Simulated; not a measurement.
# 1T-VBrI bilayer (AB) in a perpendicular field

Wanted: the out-of-plane response of the 1T-VBrI bilayer (AB). A positive field points along +c.

Main program and level: unnamed code; plane-wave DFT, PBE-D3(BJ), built-in PAW.

### 1. The structure

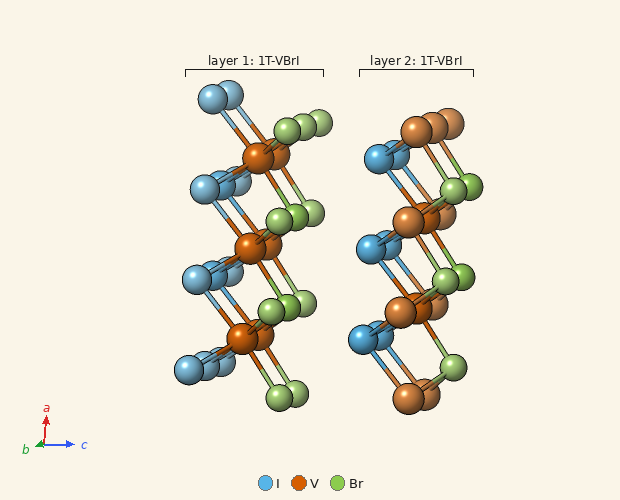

The starting structure, seen from the side, with the c axis across the page (iodine blue, vanadium orange, bromine green). 2×1×1 cells are drawn. Some periodic images of atoms are drawn too.

The cell holds 6 atoms: 2 I, 2 V and 2 Br. Cell: a = 3.908 Å, b = 3.908 Å, c = 50.246 Å, α = 90.0°, β = 90.0°, γ = 120.0°. Regions: layer 1: 1T-VBrI, 3 atoms (1 I, 1 V and 1 Br); layer 2: 1T-VBrI, 3 atoms (1 I, 1 V and 1 Br). Vacuum lies along c.

### 2. Relaxation

The starting cell is a guess, so the in-plane lattice and the atoms are relaxed first, with the slab cut off from its images along the normal.

Input file input.yaml:

```yaml
crystal:
  lattice:
    - [3.9076655, 0.0, 0.0]
    - [-1.95383275, 3.3841375925, 0.0]
    - [0.0, 0.0, 50.2457621734]
  atoms:
    - { symbol: I, position: [0.6666666667, 0.3333333333, 0.404014172] }
    - { symbol: V, position: [0.0, 0.0, 0.4391102492], spin: 1.0 }
    - { symbol: Br, position: [0.3333333333, 0.6666666667, 0.4676589641] }
    - { symbol: I, position: [0.0, 0.0, 0.5323410359] }
    - { symbol: V, position: [0.3333333333, 0.6666666667, 0.5674371131], spin: 1.0 }
    - { symbol: Br, position: [0.6666666667, 0.3333333333, 0.595985828] }
  periodic: [true, true, false]
magnetization:
  spin_polarized: true
kpoints:
  mp_grid: { grid: [12, 12, 1] }
hamiltonian:
  xc: pbe
  dispersion: d3bj
scf:
  occupations: { method: fermi_dirac, width: 0.05 }
  convergence: { dr2_threshold: 1.0e-09 }
relax:
  f_tol: 0.004
  max_steps: 90
  cell: {}
output:
  write_potential: true
  write_density: true
  volumetric_format: npy
```

Launch:

```bash
$ dft run input.yaml --threads 4 --pin off --max-ram 6144MiB --backend cpu --events-out ev --progress --plain --runs-dir out
```

Numbers of over 12 decimals in the logs are rounded to 6 here.

Log:

```text
Warning: relax.cell: scf.convergence.dr2_threshold = 1e-9 eV is looser than the 1.55458146687e-10 eV advised for a relaxation that steers and ends on the stress (1e-10 eV for each atom of the cell: 6, times the square of relax.cell.stress_2d_tol = 0.05 N/m over 19.6 Å (the atoms' height at the walk's start and 5 Å past either face), 2.545e-2 GPa, over a crystal's default 0.05). What an SCF threshold leaves in a stress goes as its square root, and in the free energy as the threshold itself, and one threshold admits the most on a small cell: [figures from the program's tests cut] Set scf.convergence.dr2_threshold to 1.55458146687e-10 eV or tighter. [rest of the remark cut]
Engine: dft, aarch64-unknown-linux-gnu
Pseudopotentials: kind: paw
Pseudopotential: I, paw, valence charge 17, recommended cutoff 420 eV (normal), I.paw
Pseudopotential: V, paw, valence charge 13, recommended cutoff 420 eV (normal), V.paw
Pseudopotential: Br, paw, valence charge 7, recommended cutoff 420 eV (normal), Br.paw
Functional definition: PBE
  parameter kappa = 0.804
  parameter beta = 0.066725
  exchange = pbe_x(kappa = kappa, mu = beta*pi^2/3)
  correlation = pbe_c(beta = beta)
Crystal: 6 atoms, lattice volume = 664.454 Å³
Basis set: ecut = 420 eV, 13163 PW (Γ), exchange–correlation on 54×54×720 points (8 copies of the dense FFT grid, shifted against one another)
Bands: 46, of which v1, the nominal top of the filled ones, is band 37 counted from 1 (36 counted from 0)
Symmetry: 6 space group operations
Space group: P3m1 (ITA 156), of the structure as read, at distance tolerance 8.7e-5 Å
Magnetic group: BNS 156.49 (UNI 1279), of the structure as read, at distance tolerance 8.7e-5 Å
k-points: 19 of 144 (time reversal used)
Non-local potential: I, projectors of the file, l = 0: 2, l = 1: 2, l = 2: 2, l = 3: 2
Non-local potential: V, projectors of the file, l = 0: 3, l = 1: 2, l = 2: 3, l = 3: 1
Non-local potential: Br, projectors of the file, l = 0: 2, l = 1: 2, l = 2: 2
PAW form: soft (Blöchl's): semilocal exchange-correlation on the pseudo side does not see the compensation charge
PAW one-centre angular grid: I, 590 points (default); XC on 64 Gauss nodes
PAW one-centre angular grid: V, 590 points (default); XC on 64 Gauss nodes
PAW one-centre angular grid: Br, 110 points (default); XC on 64 Gauss nodes
Initial density: superposition of atomic densities (neutral atoms: chi_scale 0, normalization atom)
Starting moments: Σ|m| = 2 μB on 2 of 6 sites
Initial wavefunctions: pseudopotential atomic-orbital guess
Functional: x = pbe(κ = 0.804, μ = 0.219515), c = pbe(β = 0.066725)
iter 1 solved again at ethr=2.03e-3 eV; its pass at ethr=3.10e-3 eV (dr2=1.50e0 eV) is discarded
SCF iter   1: F=—  HF=-26419.283637 eV  |F-HF|=—  |Δ(HF+E_count)|=         —  Δρ=1.29e-2 (↑1.29e-2 ↓5.60e-3)  dr2=1.51e0  dr2_m=2.69e-1  M=2.695 μB ∫|m|=2.708 μB  β_m=0.30  ethr=2.03e-3  ⟨swp⟩=1.3  Hψ=13784  notcnv=0
Mixer restart at iter 1: flushing history
preconditioner: auto → LDOS  [metal: Δε(μ)=0.008 eV  Ē_g=6.362 eV  σ=0.050 eV  W_gap=0.04  n_scr=60 (ndim 8)  ℏωp=8.4 eV  f_vac=0.731  D(μ)=14.95/eV (n_scr^D=110)]
spin=Collinear: LDOS preconditioning applied to the charge; magnetization (m = ρ↑ − ρ↓) channel mixes plain (no charge-response kernel on spin).
SCF iter   2: F=—  HF=-26419.903918 eV  |F-HF|=—  |Δ(HF+E_count)|=   6.20e-1  Δρ=1.03e-2 (↑1.03e-2 ↓5.76e-3)  dr2=4.78e-1  dr2_m=2.72e-1  M=3.030 μB ∫|m|=3.040 μB  β_m=0.64  ethr=2.03e-3  ⟨swp⟩=3.6  Hψ=2519  notcnv=0
SCF iter   3: F=—  HF=-26420.919315 eV  |F-HF|=—  |Δ(HF+E_count)|=    1.02e0  Δρ=9.88e-3 (↑9.70e-3 ↓9.88e-3)  dr2=4.42e-2  dr2_m=5.78e-1  M=4.655 μB ∫|m|=4.669 μB  β_m=0.82  ethr=6.45e-4  ⟨swp⟩=5.3  Hψ=4349  notcnv=0
SCF iter   4: F=—  HF=-26422.804606 eV  |F-HF|=—  |Δ(HF+E_count)|=         —  Δρ=1.57e-2 (↑1.57e-2 ↓1.40e-2)  dr2=4.12e-2  dr2_m=1.34e0  M=6.000 μB ∫|m|=6.149 μB  β_m=1.00  ethr=5.97e-5  ⟨swp⟩=3.6  Hψ=4211  notcnv=0  κ⁻¹=5.7e-3(r=2)
SCF iter   5: F=—  HF=-26422.915981 eV  |F-HF|=—  |Δ(HF+E_count)|=   1.11e-1  Δρ=2.10e-2 (↑2.10e-2 ↓1.60e-2)  dr2=6.32e-1  dr2_m=2.05e0  M=6.000 μB ∫|m|=6.227 μB  β_m=0.82  ethr=6.76e-5  ⟨swp⟩=6.6  Hψ=5140  notcnv=0  defer=7
SCF iter   6: F=—  HF=-26422.625736 eV  |F-HF|=—  |Δ(HF+E_count)|=   2.90e-1  Δρ=1.58e-2 (↑1.58e-2 ↓1.45e-2)  dr2=2.01e-1  dr2_m=1.39e0  M=6.000 μB ∫|m|=6.249 μB  β_m=0.51  ethr=6.76e-5  ⟨swp⟩=5.2  Hψ=5580  notcnv=0  defer=40
SCF iter   7: F=—  HF=-26422.568307 eV  |F-HF|=—  |Δ(HF+E_count)|=   5.74e-2  Δρ=1.17e-2 (↑1.17e-2 ↓8.45e-3)  dr2=1.43e-1  dr2_m=6.09e-1  M=6.000 μB ∫|m|=6.297 μB  β_m=0.70  ethr=6.76e-5  ⟨swp⟩=4.7  Hψ=5068  notcnv=0  defer=40
SCF iter   8: F=—  HF=-26422.479975 eV  |F-HF|=—  |Δ(HF+E_count)|=   8.83e-2  Δρ=2.84e-3 (↑2.84e-3 ↓2.56e-3)  dr2=8.99e-2  dr2_m=3.84e-2  M=6.000 μB ∫|m|=6.336 μB  β_m=0.69  ethr=6.76e-5  ⟨swp⟩=5.1  Hψ=4751  notcnv=0  defer=36
SCF iter   9: F=—  HF=-26422.468868 eV  |F-HF|=—  |Δ(HF+E_count)|=   1.11e-2  Δρ=1.18e-3 (↑1.18e-3 ↓8.75e-4)  dr2=7.08e-3  dr2_m=6.13e-3  M=6.000 μB ∫|m|=6.359 μB  β_m=0.61  ethr=6.76e-5  ⟨swp⟩=4.3  Hψ=4340  notcnv=0  defer=36
SCF iter  10: F=—  HF=-26422.467139 eV  |F-HF|=—  |Δ(HF+E_count)|=   1.73e-3  Δρ=3.34e-4 (↑3.34e-4 ↓2.67e-4)  dr2=3.80e-4  dr2_m=5.24e-4  M=6.000 μB ∫|m|=6.359 μB  β_m=0.67  ethr=9.56e-6  ⟨swp⟩=2.9  Hψ=3174  notcnv=0  defer=36
SCF iter  11: F=—  HF=-26422.467178 eV  |F-HF|=—  |Δ(HF+E_count)|=   3.89e-5  Δρ=7.89e-5 (↑7.89e-5 ↓6.71e-5)  dr2=5.19e-4  dr2_m=1.82e-5  M=6.000 μB ∫|m|=6.358 μB  β_m=0.55  ethr=5.14e-7  ⟨swp⟩=3.1  Hψ=3337  notcnv=0  defer=36
SCF iter  12: F=—  HF=-26422.467134 eV  |F-HF|=—  |Δ(HF+E_count)|=   4.39e-5  Δρ=4.11e-5 (↑4.11e-5 ↓3.41e-5)  dr2=1.97e-5  dr2_m=7.56e-6  M=6.000 μB ∫|m|=6.357 μB  β_m=0.54  ethr=5.14e-7  ⟨swp⟩=2.3  Hψ=2424  notcnv=0  defer=36
SCF iter  13: F=—  HF=-26422.467142 eV  |F-HF|=—  |Δ(HF+E_count)|=   7.90e-6  Δρ=1.06e-5 (↑9.37e-6 ↓1.06e-5)  dr2=3.22e-6  dr2_m=4.26e-7  M=6.000 μB ∫|m|=6.358 μB  β_m=0.60  ethr=2.66e-8  ⟨swp⟩=3.3  Hψ=3761  notcnv=0  defer=36
SCF iter  14: F=—  HF=-26428.012272 eV  |F-HF|=—  |Δ(HF+E_count)|=         —  Δρ=6.04e-2 (↑6.04e-2 ↓5.58e-2)  dr2=1.67e-1  dr2_m=2.05e1  M=0.000 μB ∫|m|=6.166 μB  β_m=1.00  ethr=4.35e-9  ⟨swp⟩=2.8  Hψ=3024  notcnv=0  defer=36
Mixer restart at iter 14: flushing history
SCF iter  15: F=—  HF=-26422.713311 eV  |F-HF|=—  |Δ(HF+E_count)|=    5.30e0  Δρ=1.26e-2 (↑2.07e-3 ↓1.26e-2)  dr2=8.81e-1  dr2_m=2.86e-1  M=-0.000 μB ∫|m|=6.371 μB  β_m=0.60  ethr=6.76e-5  ⟨swp⟩=5.9  Hψ=5600  notcnv=0  defer=43
[...]
spin=Collinear: Resta preconditioning applied to the charge; magnetization (m = ρ↑ − ρ↓) channel mixes plain (no charge-response kernel on spin).
SCF iter   2: F=—  HF=-26422.547788 eV  |F-HF|=—  |Δ(HF+E_count)|=   3.54e-3  Δρ=1.38e-5 (↑1.37e-5 ↓1.38e-5)  dr2=1.17e-7  dr2_m=9.91e-9  M=6.000 μB ∫|m|=6.358 μB  β_m=0.63  ethr=1.16e-9  ⟨swp⟩=4.4  Hψ=5202  notcnv=0  defer=2
SCF iter   3: F=—  HF=-26427.927383 eV  |F-HF|=—  |Δ(HF+E_count)|=         —  Δρ=5.97e-2 (↑5.97e-2 ↓5.50e-2)  dr2=1.66e-1  dr2_m=2.01e1  M=0.001 μB ∫|m|=6.164 μB  β_m=1.00  ethr=1.58e-10  ⟨swp⟩=3.7  Hψ=3719  notcnv=0  defer=5
Mixer restart at iter 3: flushing history
SCF iter   4: F=—  HF=-26422.636472 eV  |F-HF|=—  |Δ(HF+E_count)|=    5.29e0  Δρ=1.15e-2 (↑2.74e-3 ↓1.15e-2)  dr2=5.30e-1  dr2_m=2.73e-1  M=0.000 μB ∫|m|=6.331 μB  β_m=0.63  ethr=6.76e-5  ⟨swp⟩=5.9  Hψ=6261  notcnv=0  defer=33
SCF iter   5: F=—  HF=-26422.565522 eV  |F-HF|=—  |Δ(HF+E_count)|=   7.10e-2  Δρ=2.01e-3 (↑1.88e-3 ↓2.01e-3)  dr2=5.13e-2  dr2_m=3.70e-3  M=0.000 μB ∫|m|=6.305 μB  β_m=0.59  ethr=6.76e-5  ⟨swp⟩=5.9  Hψ=5411  notcnv=0  defer=44
SCF iter   6: F=—  HF=-26422.544206 eV  |F-HF|=—  |Δ(HF+E_count)|=   2.13e-2  Δρ=1.31e-3 (↑6.46e-4 ↓1.31e-3)  dr2=5.13e-3  dr2_m=5.39e-3  M=0.000 μB ∫|m|=6.333 μB  β_m=0.69  ethr=6.76e-5  ⟨swp⟩=3.9  Hψ=4266  notcnv=0  defer=50
SCF iter   7: F=—  HF=-26422.548082 eV  |F-HF|=—  |Δ(HF+E_count)|=   3.88e-3  Δρ=3.65e-4 (↑2.16e-4 ↓3.65e-4)  dr2=2.76e-3  dr2_m=4.05e-4  M=0.000 μB ∫|m|=6.346 μB  β_m=0.57  ethr=6.93e-6  ⟨swp⟩=3.0  Hψ=3560  notcnv=0  defer=55
SCF iter   8: F=—  HF=-26422.548173 eV  |F-HF|=—  |Δ(HF+E_count)|=   9.04e-5  Δρ=6.33e-5 (↑5.50e-5 ↓6.33e-5)  dr2=1.90e-5  dr2_m=1.49e-5  M=0.000 μB ∫|m|=6.348 μB  β_m=0.65  ethr=3.73e-6  ⟨swp⟩=2.4  Hψ=2853  notcnv=0  defer=54
SCF iter   9: F=—  HF=-26422.548233 eV  |F-HF|=—  |Δ(HF+E_count)|=   6.01e-5  Δρ=2.61e-5 (↑1.97e-5 ↓2.61e-5)  dr2=4.01e-6  dr2_m=2.42e-6  M=0.000 μB ∫|m|=6.351 μB  β_m=0.80  ethr=2.57e-8  ⟨swp⟩=4.0  Hψ=3819  notcnv=0  defer=54
SCF iter  10: F=—  HF=-26422.548248 eV  |F-HF|=—  |Δ(HF+E_count)|=         —  Δρ=7.80e-6 (↑6.30e-6 ↓7.80e-6)  dr2=3.84e-6  dr2_m=1.25e-7  M=0.000 μB ∫|m|=6.353 μB  ethr=5.42e-9  ⟨swp⟩=3.3  Hψ=3571  notcnv=0  defer=54
Mixer restart at iter 10: flushing history
SCF iter  11: F=—  HF=-26422.548784 eV  |F-HF|=—  |Δ(HF+E_count)|=         —  Δρ=1.27e-6 (↑1.27e-6 ↓1.12e-6)  dr2=1.28e-8  dr2_m=4.25e-10  M=6.000 μB ∫|m|=6.358 μB  β_m=0.80  ethr=1.58e-10  ⟨swp⟩=13.2  Hψ=7112  notcnv=0  defer=4
SCF iter  12: F=—  HF=-26422.548819 eV  |F-HF|=—  |Δ(HF+E_count)|=   3.52e-5  Δρ=6.35e-7 (↑6.35e-7 ↓3.62e-7)  dr2=1.97e-8  dr2_m=2.80e-10  M=6.000 μB ∫|m|=6.358 μB  β_m=0.80  ethr=1.73e-11  ⟨swp⟩=4.0  Hψ=4275  notcnv=0  defer=6
SCF iter  13: F=—  HF=-26422.548821 eV  |F-HF|=—  |Δ(HF+E_count)|=   2.19e-6  Δρ=1.54e-7 (↑1.54e-7 ↓1.23e-7)  dr2=6.58e-10  dr2_m=1.11e-11  M=6.000 μB ∫|m|=6.358 μB  β_m=0.76  ethr=1.73e-11  ⟨swp⟩=3.4  Hψ=3213  notcnv=0  defer=6
SCF iter  14: F=-26422.548823 eV  HF=-26422.548822 eV  |F-HF|=2.75e-7  |Δ(HF+E_count)|=   1.02e-6  Δρ=9.65e-8 (↑9.65e-8 ↓4.66e-8)  dr2=1.43e-10  dr2_m=9.17e-12  M=6.000 μB ∫|m|=6.358 μB  ethr=1.00e-12  ⟨swp⟩=16.7  Hψ=13414  notcnv=0
SCF 7 converged in 14 iterations: F = -26422.548823 eV  dr2 = 1.43e-10
relax step   7: F+E_penalty+E_count = -26422.54882272 eV  Δ(F+E_penalty+E_count) = -1.146e-4 eV  max|allowed force component| = 5.614e-4 eV/Å  Δτ_max = 0.0000 Å  P = +0.008 N/m  Ω = 667.627 Å³  fix = [c, alpha, beta]  reactions: c +0.000 N/m  stress off target by 8.47e-3 N/m on what of the cell is left free  SCF on the basis re-selected at this cell (its energy is not comparable with the rows above)  (14 SCF iters)
basis re-selected at this cell: Δ(F+E_penalty+E_count) = -1.146e-4 eV, ΔP = +0.000 N/m vs the last step (what re-selecting the basis moved, of the pressure what is left beyond the Pulay correction that the steps carried, after the strain that the cell walked since its last selection, with what the two solves' SCF thresholds leave and, on support functions, any second-order correction that the steps lacked; it is no m [...]
WARN: The output density's exchange-correlation potential varies sharply where the density is thin. Do not read a vacuum level from v_tot or v_xc, or from such a field of the output density. On a cell that repeats whose density bears no net charge and no dipole along the vacuum's axis use v_es (v_loc + v_h of the components); under efield.dipole_correction with no amplitude use v_es + v_field, which holds any externa [...]
SCF converged after 14 iterations
Magnetization: 6.0000 μB (40.0000 up, 34.0000 down)
Absolute magnetization: 6.3614 μB (∫|ρ↑−ρ↓|, with the PAW one-centre terms)
Spin contamination: 0.0449 ħ² per cell (⟨S²⟩ above its minimum at these occupations)
Per-site moments (μB) at R_I (Å): [(-0.031382, 1.152865), (2.546174, 1.094701), (-0.014785, 1.094701), (-0.031844, 1.150901), (2.549133, 1.097436), (-0.014247, 1.097436)]
Free energy (F): -26422.548823 eV
Harris-Foulkes:  -26422.548822 eV  (|F-HF|=2.75e-7)
Internal energy: -26422.548769 eV  (E = F + TS)
E sigma→0 (E₀):  -26422.548796 eV
Entropy (-TS):   -0.000054 eV (-0.009 meV/atom)
Fermi energy:    -3.840820 eV
--- Per-component energies (eV) ---
  E_band       = -2159.224069
  E_kinetic    = 1314.583975
  E_local      = -329621.571828  (includes V_loc(G=0)·N_el)
  E_nonlocal   = -117.218089
  E_hartree    = 164161.086394
  E_xc         = -1042.392903
  E_vxc        = -790.200607  (∫ρ·V_xc dr)
  E_paw        = -16361.736988  (= ΣΔE_a)
  E_vpaw       = -1266.991917  (= ΣTr[D̂ρ^β])
  E_aug_tail   = 0.000539  (compensation charges beyond the density's cutoff)
  E_ewald      = 155246.469150
  E_disp       = -1.769020  (pairwise vdW)
  E_smearing   = -0.000054  (= −TS)
  E_closure    = 0.000000  (closes the sum)
  Σ components = -26422.548823   (vs F -26422.548823, Δ=0.00e0)
--- Forces (eV/Å), atoms counted from 1 ---
  atom   1  I     -0.00000000    -0.00000000     0.00022249
  atom   2  V      0.00000000     0.00000000    -0.00036986
  atom   3  Br     0.00000000     0.00000000     0.00053874
  atom   4  I     -0.00000000    -0.00000000    -0.00056184
  atom   5  V      0.00000000     0.00000000     0.00017472
  atom   6  Br     0.00000000     0.00000000    -0.00000676
  max |Σ_I F_I| component: 2.50e-6 eV/Å
--- 2D stress c σ (N/m, compression-positive) ---
        0.008465       0.000000       0.000000
        0.000000       0.008465       0.000000
        0.000000       0.000000       0.000000
  P = ½ c Tr σ = 0.0085 N/m
--- Band table (eV; the first three rows and the last of 38) ---
  k-point 0 ↑: bands = [... 33 lower, -6.2807, -5.2446, -5.2446, -4.9796, -4.9032, -4.9032, -4.6466, -2.9398, ... 5 higher]
  k-point 1 ↑: bands = [... 33 lower, -6.4061, -5.2187, -5.1496, -4.8910, -4.8720, -4.8087, -4.5519, -3.1375, ... 5 higher]
  k-point 2 ↑: bands = [... 33 lower, -6.6772, -5.2608, -4.9737, -4.9199, -4.7365, -4.6333, -4.3955, -3.3767, ... 5 higher]
  k-point 18 ↓: bands = [... 33 lower, -7.4537, -2.3542, -2.1870, -2.1693, -2.0285, -1.9543, -1.9238, -1.8241, ... 5 higher]
  the weakly bound empty levels are not read free of the cell's end (no_gap_told)
--- Relaxed structure (6 steps of the walk, 6 accepted, 1 SCFs on fresh bases) ---
  F+E_penalty+E_count = -26422.54882272 eV   max|allowed force component| = 5.614e-4 eV/Å   (the final SCF, on the basis selected at the relaxed cell)
  cell:  # Å, volume = 667.6272 Å³
    - [3.916986, 0.0, 0]
    - [-1.958493, 3.392209, 0]
    - [0, 0, 50.2457621734]
  atoms:
    - { symbol: I, position: [0.666667, 0.333333, 0.406926] }
    - { symbol: V, position: [0, 0, 0.439609] }
    - { symbol: Br, position: [0.333333, 0.666667, 0.467247] }
    - { symbol: I, position: [0, 0, 0.533277] }
    - { symbol: V, position: [0.333333, 0.666667, 0.565799] }
    - { symbol: Br, position: [0.666667, 0.333333, 0.593689] }
```

The job ended after 5.7 min (4 threads of Arm Neoverse V1, shared host; peak memory 1.9 GiB).

The steps of the relaxation:

| step | energy less that of the first step (eV) | largest force component (eV/Å) | volume (Å³) |
| --- | --- | --- | --- |
| 1 | 0.0000 | 0.5969 | 664.45 |
| 2 | -0.0247 | 0.4977 | 671.76 |
| 3 | -0.0803 | 0.1001 | 667.55 |
| 4 | -0.0812 | 0.0550 | 667.39 |
| 5 | -0.0816 | 0.0012 | 667.45 |
| 6 | -0.0816 | 0.0006 | 667.63 |
| 7* | -0.0817 | 0.0006 | 667.63 |

Relaxation steps marked * repeat the geometry before them on a plane-wave basis chosen anew for their cell, so energy and pressure can jump there.

Forces are held to the 6 operations that the run works with; a distortion that breaks them can't arise in this run.

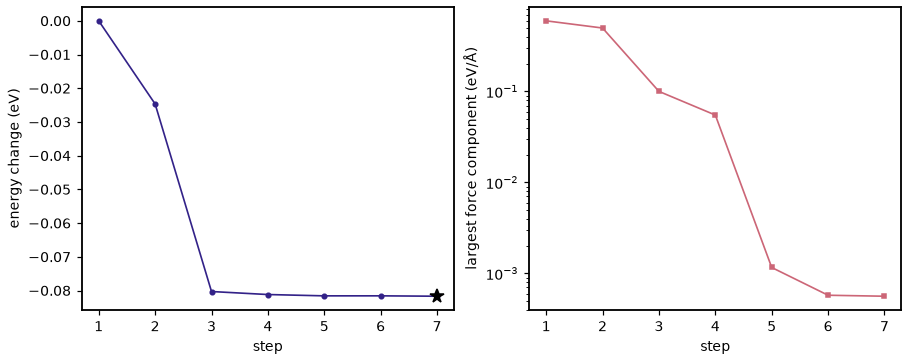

Energy and largest force along the relaxation. Stars mark steps on a basis chosen anew.

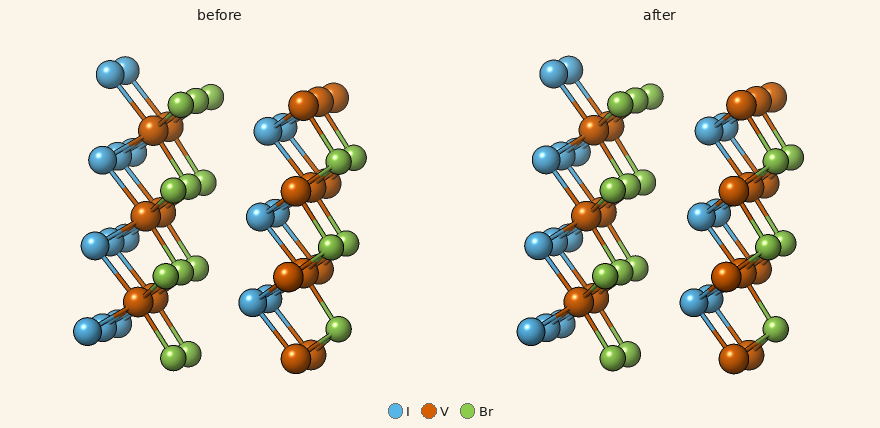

Before and after, at one scale.

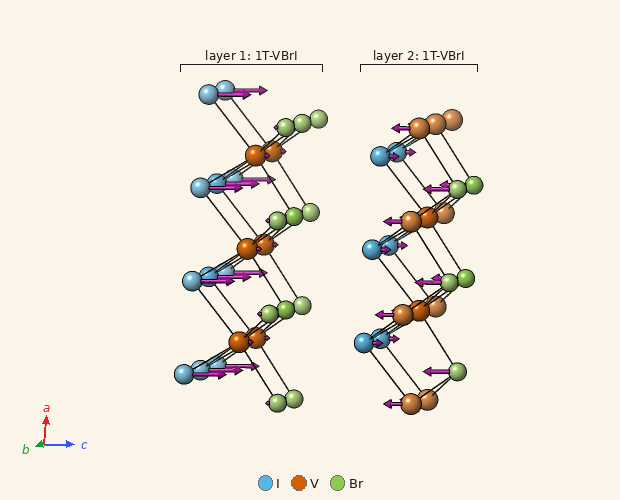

Displacements in the relaxation, exaggerated, measured against the changing cell; the longest in the cell stands for 0.15 Å. 2×1×1 cells are drawn. Some periodic images of atoms are drawn too.

| cell as run | before | after | change |
| --- | --- | --- | --- |
| a (Å) | 3.908 | 3.917 | +0.2 % |
| b (Å) | 3.908 | 3.917 | +0.2 % |

The atoms that moved most (Å, along periodic axes as changes of fractional coordinates times the final cell, across vacuum about the mean position):

| atom | dx | dy | dz | length |
| --- | --- | --- | --- | --- |
| I1 | 0.000 | 0.000 | 0.146 | 0.146 |
| Br6 | 0.000 | 0.000 | -0.115 | 0.115 |
| V5 | 0.000 | 0.000 | -0.082 | 0.082 |
| I4 | 0.000 | 0.000 | 0.047 | 0.047 |
| V2 | 0.000 | 0.000 | 0.025 | 0.025 |
| Br3 | 0.000 | 0.000 | -0.021 | 0.021 |

Final coordinates:

```xyz
6
Lattice="3.9170 0.0000 0.0000 -1.9585 3.3922 0.0000 0.0000 0.0000 50.2458" Properties=species:S:1:pos:R:3
I     1.9585    1.1307   20.4463
V     0.0000    0.0000   22.0885
Br    0.0000    2.2615   23.4772
I     0.0000    0.0000   26.7949
V     0.0000    2.2615   28.4290
Br    1.9585    1.1307   29.8303
```

This step gave:

- total moment: 6.000 μB
- site moments: -0.03138, 2.546, -0.01479, -0.03184, 2.549, -0.01425 μB

(Continued in part 2 of 4.)

[Logs are printed without paths, hosts, clocks, repeated set-up lines and the standing remarks that a program may print on its own settings, such as how far it seeks lower states.]

[Hosts, paths, dates, database ids (printed as entryN), source tags and the programs' standing remarks are cut or masked in the printed files.]

[Maps of the electrostatic potential energy from the program leave out the sawtooth potential of an applied field or a dipole correction, so their vacuum need not be flat; planar profiles and work functions include it.]
